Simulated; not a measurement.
# Simulated STM of Al(110)-(2x1)-Sn surface alloy

What would an STM show on Al(110)-(2x1)-Sn surface alloy at several biases?

Program: an electronic-structure code. Level of theory: plane-wave DFT, LDA, built-in PAW, in the first sound run; inputs show where later runs differ. Results are calculated unless marked as measured.

**1. The starting structure**

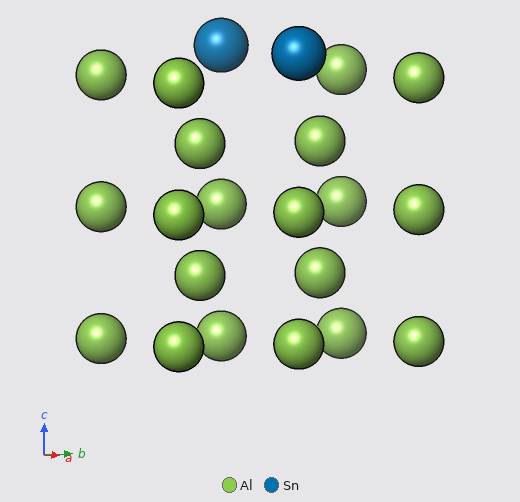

Start, viewed from the side, with the c axis up; aluminium green, tin blue. Some periodic images of atoms are drawn too.

The cell holds 10 atoms: 9 Al and 1 Sn. Its edges and angles: a = 4.050 Å, b = 5.728 Å, c = 23.316 Å, α = 90.0°, β = 90.0°, γ = 90.0°. Vacuum lies along c.

**2. Relaxation**

The structure is relaxed first, because levels and dipoles at a surface follow the positions of the outer atoms.

Contents of input.yaml:

```yaml
crystal:
  lattice:
    - [4.05, 0.0, 0.0]
    - [0.0, 5.7275649276, 0.0]
    - [0.0, 0.0, 23.3155649276]
  atoms:
    - { symbol: Al, position: [0.0, 0.0, 0.3645633304] }
    - { symbol: Al, position: [0.0, 0.5, 0.3645633304] }
    - { symbol: Al, position: [0.5, 0.25, 0.4259768641] }
    - { symbol: Al, position: [0.5, 0.75, 0.4259768641] }
    - { symbol: Al, position: [0.0, 0.0, 0.4873903977] }
    - { symbol: Al, position: [0.0, 0.5, 0.4873903977] }
    - { symbol: Al, position: [0.5, 0.25, 0.5488039314] }
    - { symbol: Al, position: [0.5, 0.75, 0.5488039314] }
    - { symbol: Al, position: [0.0, 0.0, 0.6102174651] }
    - { symbol: Sn, position: [0.0, 0.5, 0.6354366696] }
kpoints:
  mp_grid: { grid: [7, 5, 1] }
hamiltonian:
  xc: lda
scf:
  occupations: { method: fermi_dirac, width: 0.1 }
  convergence: { dr2_threshold: 1.0e-08 }
efield:
  axis: 3
  dipole_correction: true
  ramp_position: 0.97
  ramp_width: 0.06
relax:
  f_tol: 0.015
  max_steps: 90
  constraints: [{ sites: [0, 1, 2, 3] }]
output:
  write_potential: true
  write_density: true
  volumetric_format: npy
```

On the command line:

```sh
$ dft run input.yaml --threads 2 --pin off --max-ram 3072MiB --backend cpu --events-out ev --progress --plain --runs-dir out
```

Numbers of over 12 decimals in the logs are rounded to 6 here.

Output:

```text
Engine: dft, aarch64-unknown-linux-gnu
Pseudopotentials: kind: paw
Pseudopotential: Al, paw, valence charge 3, recommended cutoff 420 eV (normal), Al.paw
Pseudopotential: Sn, paw, valence charge 14, recommended cutoff 420 eV (normal), Sn.paw
Functional definition: SPW92
  exchange = slater_x
  correlation = pw_c
Crystal: 10 atoms, lattice volume = 540.843 Å³
Basis set: ecut = 420 eV, 10583 PW (Γ)
Bands: 31, of which v1, the nominal top of the filled ones, is band 21 counted from 1 (20 counted from 0)
Symmetry: 4 space group operations
Space group: Pmm2 (ITA 25), of the structure as read, at distance tolerance 8.1e-5 Å
k-points: 12 of 35
Non-local potential: Al, projectors of the file, l = 0: 2, l = 1: 2, l = 2: 1
Non-local potential: Sn, projectors of the file, l = 0: 2, l = 1: 2, l = 2: 2, l = 3: 2
PAW form: soft (Blöchl's): semilocal exchange-correlation on the pseudo side does not see the compensation charge
PAW frozen core: Al, regenerated for the run's functional, and the local potential with it (the file was generated under x = pbe(κ = 0.804, μ = 0.219515), c = pbe(β = 0.066725))
PAW frozen core: Sn, regenerated for the run's functional, and the local potential with it (the file was generated under x = pbe(κ = 0.804, μ = 0.219515), c = pbe(β = 0.066725))
PAW one-centre angular grid: Al, 110 points (default); XC on 64 Gauss nodes
PAW one-centre angular grid: Sn, 590 points (default); XC on 64 Gauss nodes
Initial density: superposition of atomic densities (neutral atoms: chi_scale 0, normalization atom), corrected by the library's trained network
Initial wavefunctions: pseudopotential atomic-orbital guess
Functional: x = slater, c = lda
SCF iter   1: F=—  HF=-10492.181840 eV  |F-HF|=—  |Δ(HF+E_count)|=         —  Δρ=2.46e-3  dr2=4.44e-2  ethr=1.77e-3  p=-0.005 e·Å  D=-1.71e-3 V/Å  ΔV_dip=0.04 eV  dr2_dipole=2.50e-5  V_vac-E_F(+/−)=4.17/4.13 eV  ⟨swp⟩=9.8  Hψ=2253  notcnv=0
efield: sawtooth ramp at fractional position 0.9700 (set: `efield.ramp_position`, or a place that a band, a saddle search or an elastic batch's reference lends), width 0.0600; the density the first Hamiltonian is built on has a dipole p = -0.005 e·Å; the dipole correction subtracts the counter field D = -1.71e-3 V/Å, which shifts the + side's vacuum level by +0.04 eV against the − side's; the planar-averaged density in the ramp window peaks in size at 1.3e-5 e/Å³
preconditioner: auto → LDOS  [metal: Δε(μ)=0.035 eV  Ē_g=6.033 eV  σ=0.100 eV  W_gap=0.09  n_scr=48 (ndim 8)  ℏωp=8.9 eV  f_vac=0.544  D(μ)=5.80/eV (n_scr^D=24)  β→1.0]
SCF iter   2: F=—  HF=-10492.172339 eV  |F-HF|=—  |Δ(HF+E_count)|=   9.50e-3  Δρ=7.06e-4  dr2=5.75e-3  ethr=1.08e-4  p=-0.008 e·Å  D=-2.63e-3 V/Å  ΔV_dip=0.06 eV  dr2_dipole=4.37e-4  V_vac-E_F(+/−)=4.25/4.19 eV  ⟨swp⟩=2.1  Hψ=751  notcnv=0
SCF iter   3: F=—  HF=-10492.171552 eV  |F-HF|=—  |Δ(HF+E_count)|=   7.87e-4  Δρ=3.94e-4  dr2=7.34e-4  ethr=1.40e-5  p=-0.007 e·Å  D=-2.44e-3 V/Å  ΔV_dip=0.06 eV  dr2_dipole=8.12e-6  V_vac-E_F(+/−)=4.25/4.20 eV  ⟨swp⟩=2.0  Hψ=617  notcnv=0
SCF iter   4: F=—  HF=-10492.171242 eV  |F-HF|=—  |Δ(HF+E_count)|=   3.10e-4  Δρ=5.04e-5  dr2=3.73e-5  ethr=1.79e-6  p=-0.008 e·Å  D=-2.53e-3 V/Å  ΔV_dip=0.06 eV  dr2_dipole=5.45e-8  V_vac-E_F(+/−)=4.26/4.20 eV  ⟨swp⟩=2.0  Hψ=619  notcnv=0
SCF iter   5: F=—  HF=-10492.171238 eV  |F-HF|=—  |Δ(HF+E_count)|=   3.55e-6  Δρ=1.48e-5  dr2=2.63e-6  ethr=9.09e-8  p=-0.008 e·Å  D=-2.54e-3 V/Å  ΔV_dip=0.06 eV  dr2_dipole=7.49e-9  V_vac-E_F(+/−)=4.26/4.20 eV  ⟨swp⟩=2.3  Hψ=617  notcnv=0
SCF iter   6: F=—  HF=-10492.171247 eV  |F-HF|=—  |Δ(HF+E_count)|=   8.76e-6  Δρ=3.30e-6  dr2=1.62e-7  ethr=6.41e-9  p=-0.008 e·Å  D=-2.51e-3 V/Å  ΔV_dip=0.06 eV  dr2_dipole=7.26e-9  V_vac-E_F(+/−)=4.26/4.20 eV  ⟨swp⟩=2.5  Hψ=656  notcnv=0
SCF iter   7: F=-10492.171247 eV  HF=-10492.171247 eV  |F-HF|=1.61e-9  |Δ(HF+E_count)|=   9.96e-8  Δρ=5.67e-7  dr2=7.35e-9  ethr=2.44e-11  p=-0.007 e·Å  D=-2.50e-3 V/Å  ΔV_dip=0.06 eV  dr2_dipole=1.61e-9  V_vac-E_F(+/−)=4.25/4.20 eV  ⟨swp⟩=8.9  Hψ=2907  notcnv=0
SCF 1 converged in 7 iterations: F = -10492.171247 eV  dr2 = 7.35e-9
  greatest PAW one-centre occupation: 0.992 electrons in one spin orbital (limit 2), on the Sn atom at site 9 (counted from 0), in its partial waves of l = 2
relax step   1: F+E_penalty+E_count = -10492.17124695 eV  Δ(F+E_penalty+E_count) = +0.000e0 eV  max|allowed force component| = 5.874e-1 eV/Å  Δτ_max = 0.0000 Å  (7 SCF iters, accepted)
Initial density: handed on by an earlier stage of this run
Initial wavefunctions: those handed on with the density
iter 1 solved again at ethr=1.50e-4 eV; its pass at ethr=3.10e-3 eV (dr2=6.14e-2 eV) is discarded
SCF iter   1: F=—  HF=-10492.326603 eV  |F-HF|=—  |Δ(HF+E_count)|=         —  Δρ=1.84e-3  dr2=6.65e-2  ethr=1.50e-4  p=-0.007 e·Å  D=-2.50e-3 V/Å  ΔV_dip=0.06 eV  dr2_dipole=1.07e-3  V_vac-E_F(+/−)=4.28/4.22 eV  ⟨swp⟩=1.5  Hψ=1890  notcnv=0
efield: sawtooth ramp at fractional position 0.9700 (set: `efield.ramp_position`, or a place that a band, a saddle search or an elastic batch's reference lends), width 0.0600; the density the first Hamiltonian is built on has a dipole p = -0.007 e·Å; the dipole correction subtracts the counter field D = -2.50e-3 V/Å, which shifts the + side's vacuum level by +0.06 eV against the − side's; the planar-averaged density in the ramp window peaks in size at 8.1e-8 e/Å³
preconditioner: auto → LDOS  [metal: Δε(μ)=0.035 eV  Ē_g=6.128 eV  σ=0.100 eV  W_gap=0.09  n_scr=48 (ndim 8)  ℏωp=8.9 eV  f_vac=0.552  D(μ)=5.72/eV (n_scr^D=24)  β→1.0]
SCF iter   2: F=—  HF=-10492.316057 eV  |F-HF|=—  |Δ(HF+E_count)|=   1.05e-2  Δρ=5.72e-4  dr2=3.24e-3  ethr=1.50e-4  p=-0.007 e·Å  D=-2.50e-3 V/Å  ΔV_dip=0.06 eV  dr2_dipole=2.68e-4  V_vac-E_F(+/−)=4.24/4.18 eV  ⟨swp⟩=2.5  Hψ=516  notcnv=0
SCF iter   3: F=—  HF=-10492.316079 eV  |F-HF|=—  |Δ(HF+E_count)|=   2.23e-5  Δρ=1.68e-4  dr2=6.59e-4  ethr=7.91e-6  p=-0.007 e·Å  D=-2.49e-3 V/Å  ΔV_dip=0.06 eV  dr2_dipole=1.87e-7  V_vac-E_F(+/−)=4.24/4.18 eV  ⟨swp⟩=2.2  Hψ=599  notcnv=0
SCF iter   4: F=—  HF=-10492.316007 eV  |F-HF|=—  |Δ(HF+E_count)|=   7.26e-5  Δρ=6.54e-5  dr2=9.11e-5  ethr=1.61e-6  p=-0.007 e·Å  D=-2.27e-3 V/Å  ΔV_dip=0.05 eV  dr2_dipole=8.67e-6  V_vac-E_F(+/−)=4.23/4.18 eV  ⟨swp⟩=2.4  Hψ=610  notcnv=0
SCF iter   5: F=—  HF=-10492.315998 eV  |F-HF|=—  |Δ(HF+E_count)|=   8.74e-6  Δρ=1.67e-5  dr2=7.12e-6  ethr=2.22e-7  p=-0.007 e·Å  D=-2.26e-3 V/Å  ΔV_dip=0.05 eV  dr2_dipole=2.63e-7  V_vac-E_F(+/−)=4.23/4.18 eV  ⟨swp⟩=2.3  Hψ=649  notcnv=0
[...]
SCF iter   5: F=—  HF=-10492.376879 eV  |F-HF|=—  |Δ(HF+E_count)|=   5.78e-6  Δρ=1.28e-5  dr2=1.70e-6  ethr=3.25e-8  p=-0.005 e·Å  D=-1.83e-3 V/Å  ΔV_dip=0.04 eV  dr2_dipole=1.40e-8  V_vac-E_F(+/−)=4.22/4.17 eV  ⟨swp⟩=2.9  Hψ=784  notcnv=0  defer=1
SCF iter   6: F=—  HF=-10492.376893 eV  |F-HF|=—  |Δ(HF+E_count)|=   1.47e-5  Δρ=4.25e-6  dr2=1.75e-7  ethr=4.13e-9  p=-0.005 e·Å  D=-1.82e-3 V/Å  ΔV_dip=0.04 eV  dr2_dipole=3.22e-9  V_vac-E_F(+/−)=4.22/4.17 eV  ⟨swp⟩=2.1  Hψ=612  notcnv=0  defer=1
SCF iter   7: F=—  HF=-10492.376893 eV  |F-HF|=—  |Δ(HF+E_count)|=   5.68e-8  Δρ=1.07e-6  dr2=1.31e-8  ethr=4.28e-10  p=-0.005 e·Å  D=-1.81e-3 V/Å  ΔV_dip=0.04 eV  dr2_dipole=8.74e-11  V_vac-E_F(+/−)=4.22/4.17 eV  ⟨swp⟩=2.2  Hψ=612  notcnv=0  defer=1
SCF iter   8: F=-10492.376894 eV  HF=-10492.376894 eV  |F-HF|=1.11e-9  |Δ(HF+E_count)|=   1.81e-8  Δρ=3.13e-7  dr2=8.92e-10  ethr=2.44e-11  p=-0.005 e·Å  D=-1.81e-3 V/Å  ΔV_dip=0.04 eV  dr2_dipole=3.76e-13  V_vac-E_F(+/−)=4.22/4.17 eV  ⟨swp⟩=10.3  Hψ=2525  notcnv=0
SCF 3 converged in 8 iterations: F = -10492.376894 eV  dr2 = 8.92e-10
relax step   3: F+E_penalty+E_count = -10492.37689351 eV  Δ(F+E_penalty+E_count) = -6.088e-2 eV  max|allowed force component| = 9.215e-2 eV/Å  Δτ_max = 0.1971 Å  (8 SCF iters, accepted)
[...]
relax step   4: F+E_penalty+E_count = -10492.38905588 eV  Δ(F+E_penalty+E_count) = -1.216e-2 eV  max|allowed force component| = 5.716e-2 eV/Å  Δτ_max = 0.1101 Å  (7 SCF iters, accepted)
SCF iter   1: F=—  HF=-10492.390177 eV  |F-HF|=—  |Δ(HF+E_count)|=         —  Δρ=2.38e-4  dr2=2.78e-3  ethr=4.15e-5  p=-0.003 e·Å  D=-1.04e-3 V/Å  ΔV_dip=0.02 eV  dr2_dipole=4.25e-4  V_vac-E_F(+/−)=4.19/4.17 eV  ⟨swp⟩=2.0  Hψ=868  notcnv=0  defer=1
efield: sawtooth ramp at fractional position 0.9700 (set: `efield.ramp_position`, or a place that a band, a saddle search or an elastic batch's reference lends), width 0.0600; the density the first Hamiltonian is built on has a dipole p = -0.003 e·Å; the dipole correction subtracts the counter field D = -1.04e-3 V/Å, which shifts the + side's vacuum level by +0.02 eV against the − side's; the planar-averaged density in the ramp window peaks in size at 1.9e-7 e/Å³
preconditioner: auto → LDOS  [metal: Δε(μ)=0.007 eV  Ē_g=6.249 eV  σ=0.100 eV  W_gap=0.02  n_scr=48 (ndim 8)  ℏωp=8.9 eV  f_vac=0.561  D(μ)=4.81/eV (n_scr^D=18)  β→1.0]
SCF iter   2: F=—  HF=-10492.389858 eV  |F-HF|=—  |Δ(HF+E_count)|=   3.19e-4  Δρ=1.05e-4  dr2=1.64e-4  ethr=6.79e-6  p=-0.004 e·Å  D=-1.24e-3 V/Å  ΔV_dip=0.03 eV  dr2_dipole=3.83e-6  V_vac-E_F(+/−)=4.20/4.17 eV  ⟨swp⟩=1.9  Hψ=560  notcnv=0  defer=1
SCF iter   3: F=—  HF=-10492.389854 eV  |F-HF|=—  |Δ(HF+E_count)|=   4.49e-6  Δρ=2.27e-5  dr2=1.66e-5  ethr=4.01e-7  p=-0.004 e·Å  D=-1.25e-3 V/Å  ΔV_dip=0.03 eV  dr2_dipole=1.14e-6  V_vac-E_F(+/−)=4.20/4.17 eV  ⟨swp⟩=2.0  Hψ=552  notcnv=0  defer=1
SCF iter   4: F=—  HF=-10492.389848 eV  |F-HF|=—  |Δ(HF+E_count)|=   5.26e-6  Δρ=5.01e-6  dr2=8.46e-7  ethr=4.04e-8  p=-0.004 e·Å  D=-1.24e-3 V/Å  ΔV_dip=0.03 eV  dr2_dipole=5.16e-8  V_vac-E_F(+/−)=4.20/4.17 eV  ⟨swp⟩=1.8  Hψ=493  notcnv=0  defer=1
SCF iter   5: F=—  HF=-10492.389862 eV  |F-HF|=—  |Δ(HF+E_count)|=   1.34e-5  Δρ=8.28e-7  dr2=1.05e-8  ethr=2.06e-9  p=-0.004 e·Å  D=-1.24e-3 V/Å  ΔV_dip=0.03 eV  dr2_dipole=1.51e-9  V_vac-E_F(+/−)=4.20/4.17 eV  ⟨swp⟩=2.4  Hψ=540  notcnv=0  defer=1
SCF iter   6: F=-10492.389862 eV  HF=-10492.389862 eV  |F-HF|=8.89e-10  |Δ(HF+E_count)|=   1.42e-8  Δρ=1.67e-7  dr2=3.19e-10  ethr=2.44e-11  p=-0.004 e·Å  D=-1.23e-3 V/Å  ΔV_dip=0.03 eV  dr2_dipole=1.08e-12  V_vac-E_F(+/−)=4.20/4.17 eV  ⟨swp⟩=10.0  Hψ=2539  notcnv=0
SCF 5 converged in 6 iterations: F = -10492.389862 eV  dr2 = 3.19e-10
relax step   5: F+E_penalty+E_count = -10492.38986163 eV  Δ(F+E_penalty+E_count) = -8.057e-4 eV  max|allowed force component| = 9.873e-3 eV/Å  Δτ_max = 0.0142 Å  (6 SCF iters, accepted)
NSCF: frozen V_eff on 12 k-points
the band table was solved once a step of the walk had ended and its energy, with any forces and stress, was formed, with the checks that follow a solve (2243 applications of the Hamiltonian). They found nothing against the state; the energy, forces and stress were not computed again (output.eigenvalues in the input reference)
WARN: The output density's exchange-correlation potential varies sharply where the density is thin. Do not read a vacuum level from v_tot or v_xc, or from such a field of the output density. On a cell that repeats whose density bears no net charge and no dipole along the vacuum's axis use v_es (v_loc + v_h of the components); under efield.dipole_correction with no amplitude use v_es + v_field, which holds any externa [...]
SCF converged after 6 iterations
Free energy (F): -10492.389862 eV
Harris-Foulkes:  -10492.389862 eV  (|F-HF|=8.89e-10)
Internal energy: -10492.230768 eV  (E = F + TS)
E sigma→0 (E₀):  -10492.310315 eV
Entropy (-TS):   -0.159093 eV (-15.909 meV/atom)
Fermi energy:    -0.097446 eV
Dipole field:    D = -0.001233 V/Å  (p = -0.003684 e·Å, saw-weighted, corrected)
Work function:   Φ+ = 4.1958 eV   Φ− = 4.1670 eV
Levels:          The Fermi level and band energies are counted from a zero that moves with the ramp; work functions are not
--- Per-component energies (eV) ---
  E_band       = -350.146471
  E_kinetic    = 386.076304
  E_local      = -12868.666604  (includes V_loc(G=0)·N_el)
  E_nonlocal   = 72.432709
  E_hartree    = 6402.408006
  E_xc         = -727.829103
  E_vxc        = -355.327035  (∫ρ·V_xc dr)
  E_paw        = -7983.084504  (= ΣΔE_a)
  E_vpaw       = -389.500168  (= ΣTr[D̂ρ^β])
  E_aug_tail   = -0.000036  (compensation charges beyond the density's cutoff)
  E_efield     = 0.000002  (sawtooth field / dipole correction)
  E_vefield    = 0.022979  (∫n·V_field dr)
  E_ewald      = 4225.506109
  E_core_change = 0.926347  (= ΣΔE_core)
  E_smearing   = -0.159093  (= −TS)
  E_closure    = 0.000000  (closes the sum)
  Σ components = -10492.389862   (vs F -10492.389862, Δ=0.00e0)
--- Forces (eV/Å), atoms counted from 1 ---
  atom   1  Al     0.00000000     0.00000000     0.14874004
  atom   2  Al     0.00000000     0.00000000     0.35384965
  atom   3  Al     0.00000000     0.00951854    -0.25311445
  atom   4  Al     0.00000000    -0.00951854    -0.25311445
  atom   5  Al     0.00000000     0.00000000     0.00271574
  atom   6  Al     0.00000000     0.00000000     0.00078514
  atom   7  Al     0.00000000     0.00987268     0.00216950
  atom   8  Al     0.00000000    -0.00987268     0.00216950
  atom   9  Al     0.00000000     0.00000000     0.00003552
  atom  10  Sn     0.00000000     0.00000000    -0.00404562
  max |Σ_I F_I| component: 1.91e-4 eV/Å
--- Band table (eV; the first three rows and the last of 12) ---
  k-point 0: bands = [... 17 lower, -1.1653, -1.0925, 0.1376, 0.5930, 1.0557, 1.2566, 1.4274, 1.4439, ... 6 higher]
  k-point 1: bands = [... 17 lower, -0.9237, -0.7362, -0.3285, -0.1069, 0.7243, 1.3682, 1.4384, 1.5948, ... 6 higher]
  k-point 2: bands = [... 17 lower, -0.6561, -0.4176, -0.3793, 0.1942, 0.3100, 0.4184, 0.6960, 1.1464, ... 6 higher]
  k-point 11: bands = [... 17 lower, -1.9339, -1.1064, -0.7672, 0.4155, 0.5939, 0.7217, 1.0115, 1.4688, ... 6 higher]
--- Relaxed structure (5 steps of the walk, 5 accepted, 0 SCFs on fresh bases) ---
  F+E_penalty+E_count = -10492.38986163 eV   max|allowed force component| = 9.873e-3 eV/Å
  atoms:
    - { symbol: Al, position: [0.0, 0.0, 0.364563] }
    - { symbol: Al, position: [0.0, 0.5, 0.364563] }
    - { symbol: Al, position: [0.500000, 0.25, 0.425977] }
    - { symbol: Al, position: [0.500000, 0.75, 0.425977] }
    - { symbol: Al, position: [0.0, 0.0, 0.481705] }
    - { symbol: Al, position: [0.0, 0.5, 0.485835] }
    - { symbol: Al, position: [0.500000, 0.245622, 0.543783] }
    - { symbol: Al, position: [0.500000, 0.754378, 0.543783] }
    - { symbol: Al, position: [0.0, 0.0, 0.598192] }
    - { symbol: Sn, position: [0.0, 0.5, 0.614018] }
```

Wall time 82 s (2 threads of Arm Neoverse N1, shared host); peak memory 0.62 GiB; 2.7 min of CPU time.

Step by step:

```
step  energy less that of the first step (eV)  largest force component (eV/Å)
   1                                   0.0000                          0.5874
   2                                  -0.1448                          0.3824
   3                                  -0.2056                          0.0921
   4                                  -0.2178                          0.0572
   5                                  -0.2186                          0.0099
```

Forces are held to the 4 operations that the run works with; a distortion that breaks them can't arise in this run.

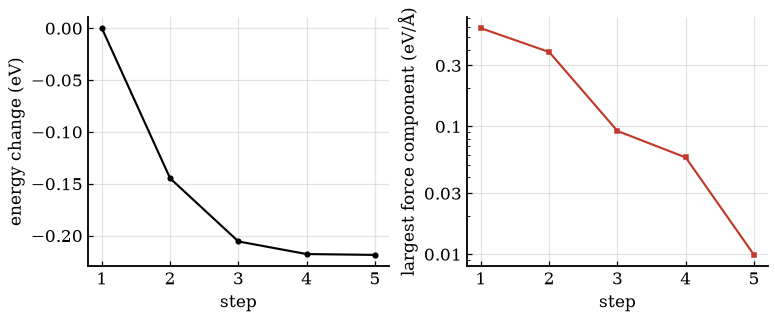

Energy and largest force along the relaxation.

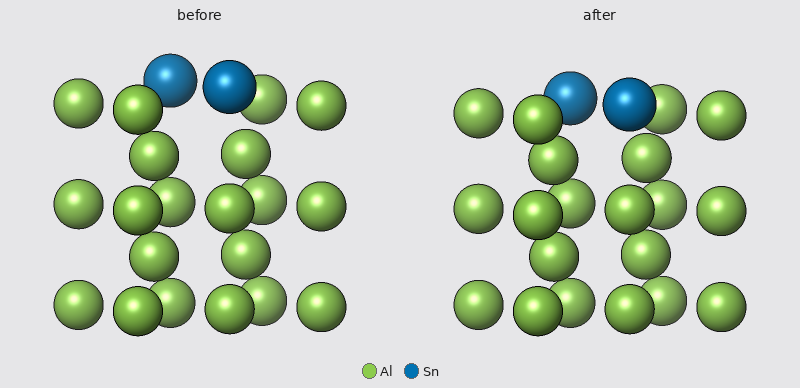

Before and after, at one scale.

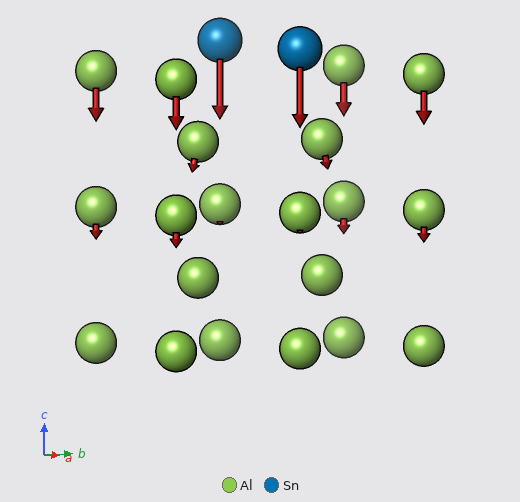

Displacements in the relaxation, exaggerated; the longest in the cell stands for 0.50 Å. Some periodic images of atoms are drawn too.

The atoms that moved most (Å):

```
atom     dx      dy      dz  length
Sn10  0.000   0.000  -0.499   0.499
 Al9  0.000   0.000  -0.280   0.280
 Al5  0.000   0.000  -0.133   0.133
 Al8  0.000   0.025  -0.117   0.120
 Al7  0.000  -0.025  -0.117   0.120
 Al6  0.000   0.000  -0.036   0.036
```

Numbers from this step:

- energy at zero smearing: -10492.3103 eV
- work function, upper face: 4.196 eV
- work function, lower face: 4.167 eV
- dipole along the normal: -0.003684 e·Å
- step between the vacuum levels: 0.02874 eV

The relaxation took 5 steps and lowered the energy by 0.22 eV; the largest force on the free atoms ends at 0.0099 eV/Å.

The work function of the upper face is 4.20 eV.

(Part 1 of 3 ends here.)

[Logs are printed without paths, hosts, clocks, repeated set-up lines and the standing remarks that a program may print on its own settings, such as how far it seeks lower states.]

[Hosts, paths, dates, database ids (printed as entryN), source tags and the programs' standing remarks are cut or masked in the printed files.]
